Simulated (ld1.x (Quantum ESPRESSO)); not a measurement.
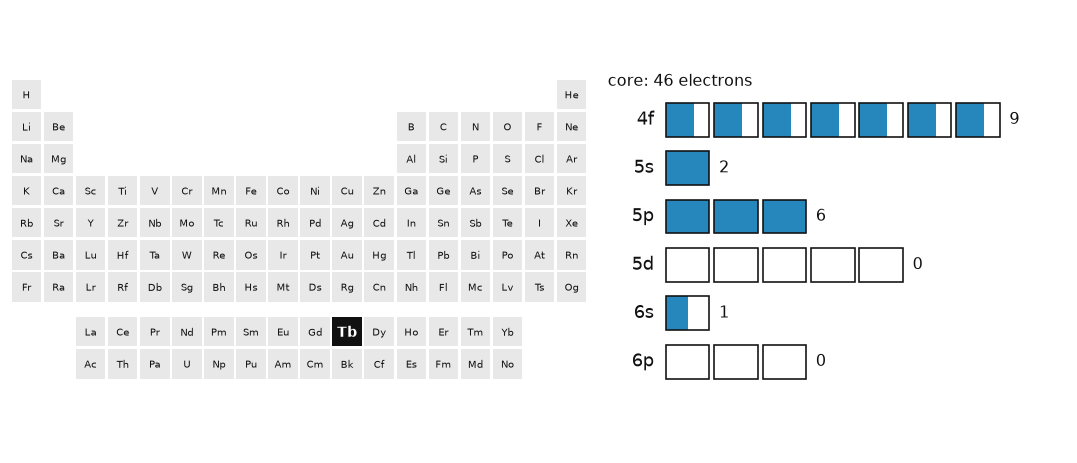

*Left, the place of terbium in the periodic table; right, the valence shells of the reference configuration: a box for each of the 2l + 1 orbitals, shaded by the share of the shell that is filled, with the electron count at the right.*

**Tb: pseudopotential generation**

- system: terbium (Tb, Z = 65), core [Kr] 4d10, reference valence 4f9 5s2 5p6 5d0 6s1 6p0 (an ion of charge +1), valence charge 19.
- method: RRKJ potential, PBE, scalar-relativistic, made with ld1.x (Quantum ESPRESSO) 7.5

## Input
```
 &input
   title='Tb', zed=65., rel=1, dft='PBE', iswitch=3,
   config='[Xe] 4f9 5d0 6s1 6p0',
   nld=4, rlderiv=3.70, eminld=-6.0, emaxld=5.0, deld=0.02
 /
 &inputp
   pseudotype=2, tm=.false., rho0=0.001, lloc=-1, rcloc=1.45,
   nlcc=.false.,
   file_pseudopw='Tb.UPF', file_wfcaegen='ae.wfc', file_wfcncgen='nc.wfc', file_beta='beta', file_chi='chi'
 /
4
5S  1  0   2.00   0.00  1.90  1.90  0.0
5P  2  1   6.00   0.00  1.35  1.35  0.0
5D  3  2   0.00   0.00  3.40  3.40  0.0
4F  4  3   9.00   0.00  0.95  0.95  0.0
 &test
   configts(1)='4f9 5s2 5p6 5d0 6s1 6p0'
 /
```

Run as:
```bash
ld1.x < Tb.in > Tb.out
```

## Log
```
     Program LD1 v.7.5
     --------------------------- All-electron run ----------------------------

     Tb
     scalar relativistic calculation

     atomic number is 65.00
     dft =PBE   lsd =0 sic =0 latt =0  beta=0.20 tr2=1.0E-14
     Exchange-correlation= PBE
                           (   1   4   3   4   0   0   0)
     mesh =1263 r(mesh) =  99.54529 a.u. xmin = -7.00 dx = 0.01250
     1 Ry =  13.60569312 eV, c = 137.03599908

     n l     nl                  e(Ry)          e(Ha)          e(eV)
     1 0     1S 1( 2.00)     -3812.2747     -1906.1374    -51868.6402
     2 0     2S 1( 2.00)      -632.3376      -316.1688     -8603.3907
     2 1     2P 1( 6.00)      -561.8954      -280.9477     -7644.9768
     3 0     3S 1( 2.00)      -140.6092       -70.3046     -1913.0856
     3 1     3P 1( 6.00)      -118.8893       -59.4447     -1617.5719
     4 0     4S 1( 2.00)       -28.2206       -14.1103      -383.9615
     4 1     4P 1( 6.00)       -21.0719       -10.5359      -286.6977
     3 2     3D 1(10.00)       -90.6086       -45.3043     -1232.7933
     5 0     5S 1( 2.00)        -3.9616        -1.9808       -53.8999
     5 1     5P 1( 6.00)        -2.2953        -1.1477       -31.2295
     4 2     4D 1(10.00)       -11.2643        -5.6321      -153.2584
     4 3     4F 1( 9.00)        -0.6895        -0.3447        -9.3805
     5 2     5D 1( 0.00)        -0.5113        -0.2557        -6.9569
     6 0     6S 1( 1.00)        -0.6423        -0.3211        -8.7389
     6 1     6P 1( 0.00)        -0.3968        -0.1984        -5.3983

     final scf error:  7.2E-15 reached in  36 iterations

     Etot =  -23417.437082 Ry,  -11708.718541 Ha, -318610.462666 eV

     Ekin =   25206.524137 Ry,   12603.262069 Ha,  342952.232110 eV
     Encl =  -57201.771367 Ry,  -28600.885684 Ha, -778269.747316 eV
     Eh   =    9089.275692 Ry,    4544.637846 Ha,  123665.895782 eV
     Exc  =    -511.465544 Ry,    -255.732772 Ha,   -6958.843241 eV

     normalization and overlap integrals

     s(1S/1S) =  1.000000  <r> =   0.0215  <r2> =    0.0006  r(max) =   0.0136
     s(2S/2S) =  1.000000  <r> =   0.0915  <r2> =    0.0099  r(max) =   0.0772
     s(2P/2P) =  1.000000  <r> =   0.0809  <r2> =    0.0080  r(max) =   0.0632
     s(3S/3S) =  1.000000  <r> =   0.2393  <r2> =    0.0655  r(max) =   0.2205
     s(3P/3P) =  1.000000  <r> =   0.2381  <r2> =    0.0657  r(max) =   0.2150
     s(4S/4S) =  1.000000  <r> =   0.5415  <r2> =    0.3309  r(max) =   0.5031
     s(4P/4P) =  1.000000  <r> =   0.5737  <r2> =    0.3744  r(max) =   0.5289
     s(3D/3D) =  1.000000  <r> =   0.2165  <r2> =    0.0551  r(max) =   0.1761
     s(5S/5S) =  1.000000  <r> =   1.3264  <r2> =    1.9816  r(max) =   1.1772
     s(5P/5P) =  1.000000  <r> =   1.5692  <r2> =    2.8039  r(max) =   1.3507
     s(4D/4D) =  1.000000  <r> =   0.6238  <r2> =    0.4518  r(max) =   0.5491
     s(4F/4F) =  1.000000  <r> =   0.9024  <r2> =    1.1244  r(max) =   0.5561
     s(5D/5D) =  1.000000  <r> =   2.8017  <r2> =    9.4904  r(max) =   2.0403
     s(6S/6S) =  1.000000  <r> =   3.7629  <r2> =   15.9404  r(max) =   3.2809
     s(6P/6P) =  1.000000  <r> =   4.8689  <r2> =   26.6878  r(max) =   4.2657

     ------------------------ End of All-electron run ------------------------

     --------------------- Generating NC pseudopotential ---------------------

      Generating local potential from pseudized AE potential:
      Matching radius rcloc =   1.4500

      Local pseudo, rcloc= 1.456 Estimated cut-off energy=    11.58 Ry

      Wfc   5S  rcut= 1.917  Estimated cut-off energy=       14.56 Ry
      Using 4 Bessel functions for this wfc, rho(0) = 0.001
      This function has    0 nodes for 0 < r <    1.917

      Wfc   5P  rcut= 1.351  Estimated cut-off energy=       95.16 Ry
     l=   1 Node at 0.32485145
      This function has    1 nodes for 0 < r <    1.351

 %%%%%%%%%%%%%%%%%%%%%%%%%%%%%%%%%%%%%%%%%%%%%%%%%%%%%%%%%%%%%%%%%%%%%%%%%%%%%%
     Error in routine compute_phi (1):
     phi has nodes before r_c
 %%%%%%%%%%%%%%%%%%%%%%%%%%%%%%%%%%%%%%%%%%%%%%%%%%%%%%%%%%%%%%%%%%%%%%%%%%%%%%

     stopping ...
```

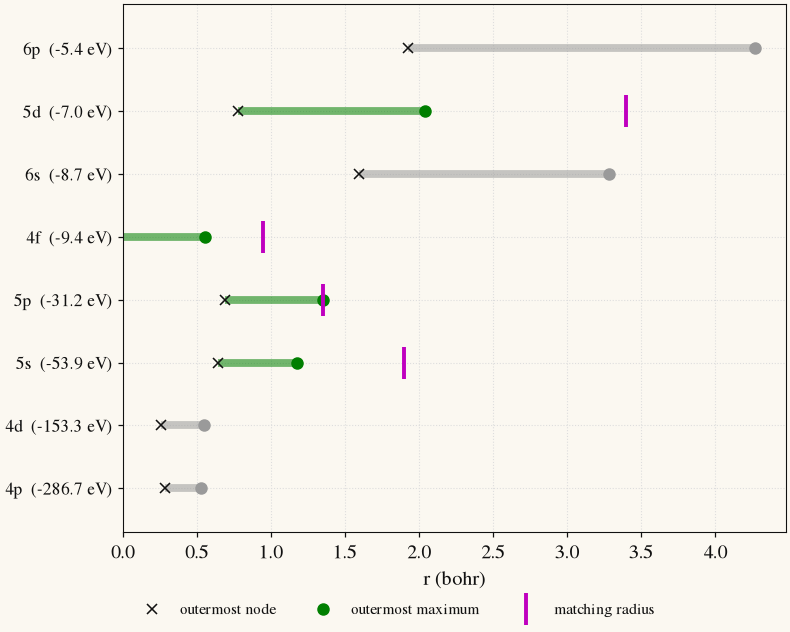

*Outer shells of the all-electron reference atom: each bar runs from the outermost node (or the nucleus) to the outermost maximum of u(r); the tick is the radius chosen for the pseudo-wave. Shells without a tick have no pseudo-wave of their own. Levels, nodes and maxima are from ld1.x, scalar-relativistic.*

- Radii against the shells: 5s: 1.90 bohr, outside the maximum; 5p: 1.35 bohr, between node and maximum; 4f: 0.95 bohr, outside the maximum; 5d: 3.40 bohr, outside the maximum.

## What the run reported

| quantity | value |
| --- | --- |
| outcome | ended with an error |
| hardware | 1 CPU thread, shared host |

## Diagnosis

The generator stopped with the message “compute_phi: phi has nodes before r_c”. In words: the RRKJ expansion in Bessel functions gave a pseudo-wave with a node inside its radius.

The run behind this lasted 0.21 s of wall time on one thread (processor not recorded).
